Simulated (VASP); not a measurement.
Geometry relaxation, with input and output: Ga3Sb (part 1 of 5)

Ga3Sb (Fmmm, 4 atoms in the cell), computed with Kohn-Sham DFT of a periodic cell, PBE, VASP PAW PBE potentials, recommended, no spin polarisation (VASP 6.6.1).

The structure was built on a prototype by a generator; it need not be a known phase. The run did not end well.

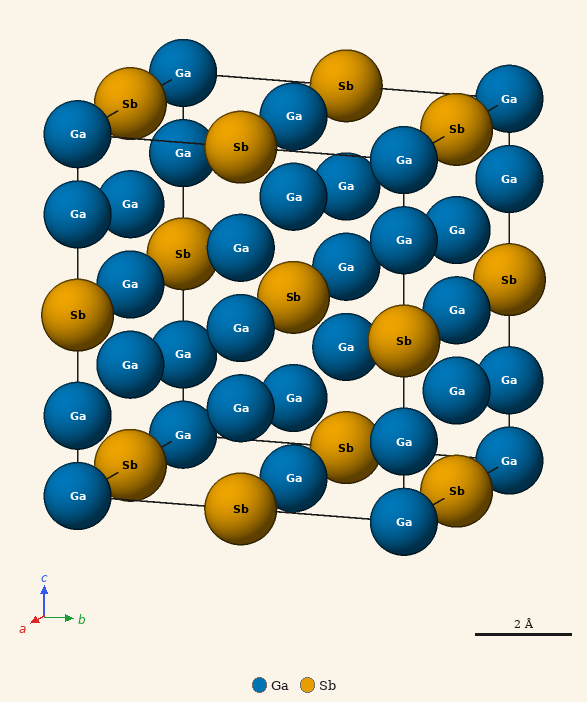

*The starting structure (spheres-only view of the cell 4 times as large as that of the calculation, set on its symmetry axes, seen slightly off an axis).*

## INCAR
```
SYSTEM = Ga3Sb
ALGO = Fast
EDIFF = 1E-4
EDIFFG = -0.08
ENCUT = 520
GGA = PE
IBRION = 2
ISIF = 3
ISMEAR = 0
LASPH = .True.
LCHARG = .False.
LREAL = .False.
LWAVE = .False.
NELM = 60
NSW = 24
PREC = Normal
SIGMA = 0.15
```

## KPOINTS
```
k-points
0
Gamma
  5 5 5
  0 0 0
```

## POSCAR
```
Ga3Sb
1.0
    0.0000000000      3.6505588000      3.8882121700
    3.1975206200      0.0000000000      3.8882121700
    3.1975206200      3.6505588000      0.0000000000
Ga Sb
3 1
Direct
    0.7782430400      0.7782430400      0.2217569600
    0.2217569600      0.2217569600      0.7782430400
    0.0000000000      0.0000000000      0.0000000000
    0.5000000000      0.5000000000      0.5000000000
```

Command:
```bash
cat potpaw_PBE.64/Ga_d/POTCAR potpaw_PBE.64/Sb/POTCAR > POTCAR
mpirun -np 1 vasp_std > vasp.out
```

## OSZICAR
```
N       E                     dE             d eps       ncg     rms          rms(c)
DAV:   1     0.309957460663E+03    0.30996E+03   -0.22520E+04  1404   0.274E+03
DAV:   2     0.342890623934E+02   -0.27567E+03   -0.27172E+03  1534   0.515E+02
DAV:   3     0.148072938762E+01   -0.32808E+02   -0.32122E+02  1580   0.155E+02
DAV:   4     0.224744673154E+00   -0.12560E+01   -0.12379E+01  1648   0.301E+01
DAV:   5     0.186607713467E+00   -0.38137E-01   -0.37913E-01  1978   0.486E+00    0.603E+00
RMM:   6     0.441803226341E+00    0.25520E+00   -0.28171E-01  1672   0.400E+00    0.355E+00
RMM:   7     0.593524480574E+00    0.15172E+00   -0.35553E-01  1764   0.473E+00    0.613E-01
RMM:   8     0.594793995921E+00    0.12695E-02   -0.56328E-02  1809   0.204E+00    0.293E-01
RMM:   9     0.593858231803E+00   -0.93576E-03   -0.12709E-02  1883   0.998E-01    0.114E-01
RMM:  10     0.593968530996E+00    0.11030E-03   -0.23879E-03  1721   0.506E-01    0.625E-02
RMM:  11     0.593916206314E+00   -0.52325E-04   -0.59990E-04  1105   0.226E-01
   1 F= 0.59391621E+00 E0= 0.60334820E+00  d E =0.593916E+00
       N       E                     dE             d eps       ncg     rms          rms(c)
DAV:   1    -0.503770214176E+03   -0.50436E+03   -0.92046E+03  1646   0.192E+03    0.107E+02
RMM:   2     0.144337511938E+03    0.64811E+03    0.49211E+02  2200   0.582E+02    0.556E+01
RMM:   3     0.401711834032E+03    0.25737E+03   -0.69920E+01  2361   0.505E+02    0.222E+01
RMM:   4     0.400452110726E+03   -0.12597E+01   -0.46118E+02  2378   0.216E+02    0.986E+00
RMM:   5     0.378137313667E+03   -0.22315E+02   -0.26611E+02  2437   0.131E+02    0.625E+00
RMM:   6     0.363751061328E+03   -0.14386E+02   -0.14626E+02  2567   0.940E+01    0.529E+00
RMM:   7     0.353220516962E+03   -0.10531E+02   -0.10745E+02  2451   0.734E+01    0.361E+00
RMM:   8     0.344364249956E+03   -0.88563E+01   -0.89264E+01  2537   0.626E+01    0.830E-01
RMM:   9     0.337345430421E+03   -0.70188E+01   -0.68654E+01  2512   0.556E+01    0.202E+00
RMM:  10     0.330680742269E+03   -0.66647E+01   -0.65245E+01  2561   0.497E+01    0.329E+00
RMM:  11     0.325961105837E+03   -0.47196E+01   -0.50924E+01  2556   0.446E+01    0.359E+00
RMM:  12     0.323563878889E+03   -0.23972E+01   -0.28313E+01  2522   0.402E+01    0.370E+00
RMM:  13     0.322096181957E+03   -0.14677E+01   -0.15298E+01  2539   0.366E+01    0.407E+00
RMM:  14     0.320991199048E+03   -0.11050E+01   -0.11944E+01  2548   0.336E+01    0.431E+00
RMM:  15     0.319990362272E+03   -0.10008E+01   -0.10045E+01  2537   0.317E+01    0.460E+00
RMM:  16     0.318984596149E+03   -0.10058E+01   -0.10986E+01  2524   0.300E+01    0.475E+00
RMM:  17     0.318029403039E+03   -0.95519E+00   -0.10593E+01  2532   0.285E+01    0.494E+00
RMM:  18     0.317205114534E+03   -0.82429E+00   -0.66789E+00  2523   0.272E+01    0.529E+00
RMM:  19     0.317046888510E+03   -0.15823E+00   -0.45738E+00  2535   0.259E+01    0.526E+00
RMM:  20     0.317248598008E+03    0.20171E+00   -0.59504E-01  2542   0.246E+01    0.517E+00
RMM:  21     0.317282819354E+03    0.34221E-01    0.14157E-01  2530   0.239E+01    0.525E+00
RMM:  22     0.317699130041E+03    0.41631E+00   -0.87430E-01  2512   0.229E+01    0.495E+00
RMM:  23     0.317805417562E+03    0.10629E+00   -0.48711E-01  2524   0.220E+01    0.489E+00
RMM:  24     0.317489378233E+03   -0.31604E+00   -0.49455E-01  2500   0.214E+01    0.519E+00
RMM:  25     0.317655316425E+03    0.16594E+00    0.13678E-01  2508   0.208E+01    0.513E+00
RMM:  26     0.317476982247E+03   -0.17833E+00   -0.17096E+00  2527   0.202E+01    0.527E+00
RMM:  27     0.317405862946E+03   -0.71119E-01   -0.16847E-01  2513   0.198E+01    0.540E+00
RMM:  28     0.317386448559E+03   -0.19414E-01   -0.18778E-01  2507   0.193E+01    0.546E+00
RMM:  29     0.317277540926E+03   -0.10891E+00   -0.27941E-01  2508   0.190E+01    0.560E+00
RMM:  30     0.316858118773E+03   -0.41942E+00    0.62069E-02  2533   0.190E+01    0.599E+00
RMM:  31     0.316844319927E+03   -0.13799E-01   -0.10410E-01  2545   0.186E+01    0.605E+00
RMM:  32     0.317346880103E+03    0.50256E+00    0.11086E+00  2521   0.181E+01    0.579E+00
RMM:  33     0.317933407598E+03    0.58653E+00    0.86403E-01  2509   0.182E+01    0.543E+00
RMM:  34     0.317943721849E+03    0.10314E-01   -0.14327E-01  2549   0.175E+01    0.544E+00
RMM:  35     0.317922679661E+03   -0.21042E-01   -0.96314E-02  2508   0.171E+01    0.548E+00
RMM:  36     0.318625209024E+03    0.70253E+00    0.58209E-01  2542   0.174E+01    0.498E+00
RMM:  37     0.318839798363E+03    0.21459E+00   -0.36558E-01  2537   0.168E+01    0.479E+00
RMM:  38     0.319391926063E+03    0.55213E+00   -0.34297E-01  2567   0.170E+01    0.419E+00
RMM:  39     0.319820263891E+03    0.42834E+00   -0.63234E-01  2573   0.169E+01    0.357E+00
RMM:  40     0.319939450130E+03    0.11919E+00    0.21960E-01  2547   0.162E+01    0.336E+00
RMM:  41     0.319766498516E+03   -0.17295E+00   -0.56578E-01  2506   0.156E+01    0.357E+00
RMM:  42     0.319797677041E+03    0.31179E-01    0.74476E-02  2490   0.151E+01    0.354E+00
RMM:  43     0.319748404284E+03   -0.49273E-01   -0.32778E-01  2466   0.149E+01    0.358E+00
RMM:  44     0.319589085581E+03   -0.15932E+00   -0.64164E-01  2509   0.145E+01    0.380E+00
RMM:  45     0.319361171052E+03   -0.22791E+00   -0.61227E-01  2541   0.145E+01    0.410E+00
RMM:  46     0.319337734966E+03   -0.23436E-01   -0.36367E-01  2507   0.140E+01    0.416E+00
RMM:  47     0.319577621225E+03    0.23989E+00    0.39357E-02  2522   0.139E+01    0.391E+00
RMM:  48     0.319641266383E+03    0.63645E-01   -0.48724E-01  2525   0.137E+01    0.384E+00
RMM:  49     0.319634680101E+03   -0.65863E-02   -0.14153E-01  2479   0.134E+01    0.385E+00
RMM:  50     0.319482257639E+03   -0.15242E+00   -0.62262E-01  2467   0.133E+01    0.400E+00
RMM:  51     0.319463746877E+03   -0.18511E-01   -0.17173E-01  2463   0.131E+01    0.401E+00
RMM:  52     0.320035358586E+03    0.57161E+00   -0.87966E-02  2577   0.144E+01    0.330E+00
RMM:  53     0.319936834324E+03   -0.98524E-01   -0.59838E-01  2521   0.130E+01    0.342E+00
RMM:  54     0.319844898640E+03   -0.91936E-01   -0.44387E-01  2482   0.125E+01    0.354E+00
RMM:  55     0.319812905632E+03   -0.31993E-01   -0.32776E-01  2454   0.123E+01    0.356E+00
RMM:  56     0.319783266310E+03   -0.29639E-01   -0.26671E-01  2426   0.121E+01    0.359E+00
RMM:  57     0.319966929970E+03    0.18366E+00   -0.12235E+00  2578   0.137E+01    0.328E+00
RMM:  58     0.319881628159E+03   -0.85302E-01   -0.11646E-01  2527   0.123E+01    0.331E+00
RMM:  59     0.319821521550E+03   -0.60107E-01   -0.60065E-01  2495   0.119E+01    0.332E+00
RMM:  60     0.319788655220E+03   -0.32866E-01   -0.34119E-01  2474   0.116E+01
   2 F= 0.31978866E+03 E0= 0.31978892E+03  d E =0.319195E+03
       N       E                     dE             d eps       ncg     rms          rms(c)
DAV:   1    -0.146950572025E+03   -0.46677E+03   -0.42727E+03  2154   0.947E+02    0.741E+01
RMM:   2     0.175222171925E+03    0.32217E+03   -0.52741E+02  2336   0.510E+02    0.258E+01
RMM:   3     0.181504890020E+03    0.62827E+01   -0.47250E+02  2225   0.229E+02    0.116E+01
RMM:   4     0.178891763175E+03   -0.26131E+01   -0.90476E+01  2327   0.114E+02    0.647E+00
RMM:   5     0.176958068635E+03   -0.19337E+01   -0.59437E+01  2256   0.809E+01    0.230E+00
RMM:   6     0.172382857732E+03   -0.45752E+01   -0.47403E+01  2486   0.616E+01    0.197E+00
RMM:   7     0.168877982145E+03   -0.35049E+01   -0.36688E+01  2570   0.500E+01    0.163E+00
RMM:   8     0.165636370555E+03   -0.32416E+01   -0.33505E+01  2212   0.458E+01    0.139E+00
RMM:   9     0.163992052962E+03   -0.16443E+01   -0.17588E+01  2394   0.392E+01    0.552E-01
RMM:  10     0.163111946127E+03   -0.88011E+00   -0.89254E+00  2493   0.339E+01    0.630E-01
RMM:  11     0.162251714944E+03   -0.86023E+00   -0.78629E+00  2506   0.324E+01    0.127E+00
RMM:  12     0.161644351207E+03   -0.60736E+00   -0.77879E+00  2510   0.300E+01    0.107E+00
RMM:  13     0.161197232802E+03   -0.44712E+00   -0.59230E+00  2456   0.280E+01    0.108E+00
RMM:  14     0.160826273725E+03   -0.37096E+00   -0.47919E+00  2496   0.265E+01    0.929E-01
RMM:  15     0.160518270661E+03   -0.30800E+00   -0.28790E+00  2519   0.253E+01    0.129E+00
RMM:  16     0.160303174102E+03   -0.21510E+00   -0.30607E+00  2483   0.244E+01    0.122E+00
RMM:  17     0.160092234743E+03   -0.21094E+00   -0.37986E+00  2353   0.238E+01    0.114E+00
RMM:  18     0.159963677504E+03   -0.12856E+00   -0.15870E+00  2512   0.224E+01    0.105E+00
RMM:  19     0.159733268000E+03   -0.23041E+00   -0.29255E+00  2509   0.215E+01    0.107E+00
RMM:  20     0.159579359195E+03   -0.15391E+00   -0.16958E+00  2538   0.207E+01    0.116E+00
RMM:  21     0.159414661586E+03   -0.16470E+00   -0.19805E+00  2507   0.200E+01    0.114E+00
RMM:  22     0.159297838509E+03   -0.11682E+00   -0.13000E+00  2492   0.195E+01    0.121E+00
RMM:  23     0.159176872341E+03   -0.12097E+00   -0.14125E+00  2453   0.190E+01    0.136E+00
RMM:  24     0.159076042301E+03   -0.10083E+00   -0.12578E+00  2473   0.185E+01    0.121E+00
RMM:  25     0.158940800998E+03   -0.13524E+00   -0.17753E+00  2394   0.181E+01    0.113E+00
RMM:  26     0.158831708947E+03   -0.10909E+00   -0.12807E+00  2502   0.175E+01    0.113E+00
RMM:  27     0.158754408985E+03   -0.77300E-01   -0.88633E-01  2505   0.171E+01    0.127E+00
RMM:  28     0.158674872015E+03   -0.79537E-01   -0.88431E-01  2442   0.168E+01    0.136E+00
RMM:  29     0.158597397908E+03   -0.77474E-01   -0.88267E-01  2346   0.165E+01    0.148E+00
RMM:  30     0.158515944386E+03   -0.81454E-01   -0.91720E-01  2351   0.162E+01    0.155E+00
RMM:  31     0.158435131386E+03   -0.80813E-01   -0.95247E-01  2443   0.159E+01    0.165E+00
RMM:  32     0.158356741251E+03   -0.78390E-01   -0.89340E-01  2349   0.156E+01    0.170E+00
RMM:  33     0.158283174115E+03   -0.73567E-01   -0.82060E-01  2356   0.154E+01    0.182E+00
RMM:  34     0.158208072805E+03   -0.75101E-01   -0.85151E-01  2336   0.152E+01    0.186E+00
RMM:  35     0.158141136404E+03   -0.66936E-01   -0.78392E-01  2346   0.150E+01    0.196E+00
RMM:  36     0.158072923437E+03   -0.68213E-01   -0.77681E-01  2331   0.147E+01    0.202E+00
RMM:  37     0.158010075306E+03   -0.62848E-01   -0.69580E-01  2290   0.145E+01    0.212E+00
RMM:  38     0.157945199242E+03   -0.64876E-01   -0.73303E-01  2304   0.144E+01    0.218E+00
RMM:  39     0.157890883619E+03   -0.54316E-01   -0.66432E-01  2349   0.142E+01    0.225E+00
RMM:  40     0.157832131392E+03   -0.58752E-01   -0.67731E-01  2295   0.140E+01    0.231E+00
RMM:  41     0.157777509600E+03   -0.54622E-01   -0.62682E-01  2280   0.138E+01    0.238E+00
RMM:  42     0.157720322338E+03   -0.57187E-01   -0.65330E-01  2255   0.137E+01    0.243E+00
RMM:  43     0.157671085365E+03   -0.49237E-01   -0.59857E-01  2281   0.135E+01    0.250E+00
RMM:  44     0.157617401732E+03   -0.53684E-01   -0.61461E-01  2288   0.134E+01    0.255E+00
RMM:  45     0.157570019796E+03   -0.47382E-01   -0.58408E-01  2305   0.132E+01    0.262E+00
RMM:  46     0.157520428866E+03   -0.49591E-01   -0.57012E-01  2271   0.131E+01    0.266E+00
RMM:  47     0.157476752126E+03   -0.43677E-01   -0.54894E-01  2281   0.129E+01    0.273E+00
RMM:  48     0.157429250823E+03   -0.47501E-01   -0.55590E-01  2265   0.128E+01    0.264E+00
RMM:  49     0.157382069598E+03   -0.47181E-01   -0.51607E-01  2272   0.127E+01    0.264E+00
RMM:  50     0.157333637803E+03   -0.48432E-01   -0.54068E-01  2258   0.125E+01    0.267E+00
RMM:  51     0.157289604885E+03   -0.44033E-01   -0.50424E-01  2248   0.124E+01    0.273E+00
RMM:  52     0.157271610196E+03   -0.17995E-01   -0.57455E-01  2433   0.123E+01    0.269E+00
RMM:  53     0.157225044406E+03   -0.46566E-01   -0.46035E-01  2314   0.121E+01    0.278E+00
RMM:  54     0.157187451143E+03   -0.37593E-01   -0.50963E-01  2347   0.120E+01    0.278E+00
RMM:  55     0.157151304692E+03   -0.36146E-01   -0.46232E-01  2315   0.119E+01    0.282E+00
RMM:  56     0.157103629134E+03   -0.47676E-01   -0.45640E-01  2223   0.118E+01    0.286E+00
RMM:  57     0.157046059082E+03   -0.57570E-01   -0.43818E-01  2340   0.117E+01    0.275E+00
RMM:  58     0.156967839283E+03   -0.78220E-01   -0.51657E-01  2448   0.117E+01    0.281E+00
RMM:  59     0.156916620209E+03   -0.51219E-01   -0.46566E-01  2309   0.115E+01    0.285E+00
RMM:  60     0.156878065585E+03   -0.38555E-01   -0.45129E-01  2204   0.114E+01
   3 F= 0.15687807E+03 E0= 0.15688091E+03  d E =0.156284E+03
       N       E                     dE             d eps       ncg     rms          rms(c)
DAV:   1    -0.148321131384E+03   -0.30524E+03   -0.30449E+03  2588   0.332E+01    0.352E+01
RMM:   2    -0.640975359571E+01    0.14191E+03   -0.26329E+02  1671   0.999E+01    0.144E+01
RMM:   3    -0.635718007046E+00    0.57740E+01   -0.17323E+02  1654   0.837E+01    0.487E+00
RMM:   4    -0.245530178968E+01   -0.18196E+01   -0.33369E+01  1824   0.268E+01    0.425E+00
RMM:   5    -0.377270527869E+01   -0.13174E+01   -0.12857E+01  1999   0.139E+01    0.362E+00
RMM:   6    -0.446689070940E+01   -0.69419E+00   -0.87725E+00  1686   0.835E+00    0.231E+00
RMM:   7    -0.545216171083E+01   -0.98527E+00   -0.73287E+00  1757   0.595E+00    0.189E+00
RMM:   8    -0.535287265003E+01    0.99289E-01   -0.48945E+00  1715   0.547E+00    0.624E-01
RMM:   9    -0.576372047636E+01   -0.41085E+00   -0.37578E+00  1871   0.333E+00    0.939E-01
RMM:  10    -0.611210050109E+01   -0.34838E+00   -0.30303E+00  1738   0.413E+00    0.133E+00
RMM:  11    -0.615490099803E+01   -0.42800E-01   -0.14484E+00  1670   0.266E+00    0.102E+00
RMM:  12    -0.637312780925E+01   -0.21823E+00   -0.16855E+00  1741   0.206E+00    0.122E+00
RMM:  13    -0.650469687311E+01   -0.13157E+00   -0.12905E+00  1446   0.170E+00    0.121E+00
RMM:  14    -0.658630008109E+01   -0.81603E-01   -0.75388E-01  1335   0.147E+00    0.128E+00
RMM:  15    -0.665434299720E+01   -0.68043E-01   -0.70334E-01  1262   0.134E+00    0.127E+00
RMM:  16    -0.670597251719E+01   -0.51630E-01   -0.67467E-01  1288   0.125E+00    0.123E+00
RMM:  17    -0.673884912793E+01   -0.32877E-01   -0.70180E-01  1508   0.131E+00    0.113E+00
RMM:  18    -0.675308067240E+01   -0.14232E-01   -0.77342E-01  1817   0.138E+00    0.926E-01
RMM:  19    -0.676033586109E+01   -0.72552E-02   -0.55535E-01  1808   0.133E+00    0.678E-01
RMM:  20    -0.680098278029E+01   -0.40647E-01   -0.33728E-01  1287   0.105E+00    0.713E-01
RMM:  21    -0.683381710381E+01   -0.32834E-01   -0.38987E-01  1606   0.105E+00    0.704E-01
RMM:  22    -0.687793070234E+01   -0.44114E-01   -0.72396E-01  1601   0.116E+00    0.521E-01
RMM:  23    -0.694513718256E+01   -0.67206E-01   -0.71482E-01  1543   0.999E-01    0.484E-01
RMM:  24    -0.697370752532E+01   -0.28570E-01   -0.29715E-01  1264   0.791E-01    0.496E-01
RMM:  25    -0.697809705092E+01   -0.43895E-02   -0.57688E-02  1156   0.695E-01    0.489E-01
RMM:  26    -0.698805491930E+01   -0.99579E-02   -0.85051E-02  1093   0.642E-01    0.510E-01
RMM:  27    -0.698983725308E+01   -0.17823E-02   -0.21215E-02   981   0.600E-01    0.513E-01
RMM:  28    -0.699711044852E+01   -0.72732E-02   -0.79195E-02   777   0.569E-01    0.519E-01
RMM:  29    -0.699124062085E+01    0.58698E-02   -0.15218E-02  1230   0.594E-01    0.476E-01
RMM:  30    -0.699046028278E+01    0.78034E-03   -0.11300E-01  1352   0.636E-01    0.409E-01
RMM:  31    -0.698542692816E+01    0.50334E-02   -0.56794E-02  1350   0.628E-01    0.319E-01
RMM:  32    -0.699511015640E+01   -0.96832E-02   -0.12002E-01  1227   0.550E-01    0.310E-01
RMM:  33    -0.699886839544E+01   -0.37582E-02   -0.61127E-02  1225   0.526E-01    0.301E-01
RMM:  34    -0.701192026543E+01   -0.13052E-01   -0.12907E-01  1144   0.495E-01    0.309E-01
RMM:  35    -0.701276845081E+01   -0.84819E-03   -0.78567E-03  1062   0.450E-01    0.309E-01
RMM:  36    -0.702334544853E+01   -0.10577E-01   -0.11443E-01   851   0.418E-01    0.314E-01
RMM:  37    -0.702504458275E+01   -0.16991E-02    0.35931E-03  1058   0.431E-01    0.327E-01
RMM:  38    -0.703213042734E+01   -0.70858E-02   -0.12264E-01  1300   0.494E-01    0.288E-01
RMM:  39    -0.703794081003E+01   -0.58104E-02    0.15036E-02  1327   0.503E-01    0.353E-01
RMM:  40    -0.706079820004E+01   -0.22857E-01   -0.13108E-01  1391   0.539E-01    0.447E-01
RMM:  41    -0.706147163098E+01   -0.67343E-03    0.29601E-03  1167   0.442E-01    0.463E-01
RMM:  42    -0.706937796249E+01   -0.79063E-02   -0.11518E-01  1082   0.408E-01    0.460E-01
RMM:  43    -0.707498323665E+01   -0.56053E-02    0.97854E-04  1185   0.401E-01    0.500E-01
RMM:  44    -0.709245635248E+01   -0.17473E-01   -0.11783E-01  1214   0.406E-01    0.554E-01
RMM:  45    -0.709284474851E+01   -0.38840E-03    0.78683E-03  1054   0.365E-01    0.565E-01
RMM:  46    -0.710207908034E+01   -0.92343E-02   -0.98575E-02   956   0.358E-01    0.577E-01
```

Time and hardware: the PBE cell relaxation behind this (4 atoms in its input) lasted 12 min of wall time on one MPI rank of Intel Xeon Platinum 8488C (Sapphire Rapids). The host was shared with other jobs.
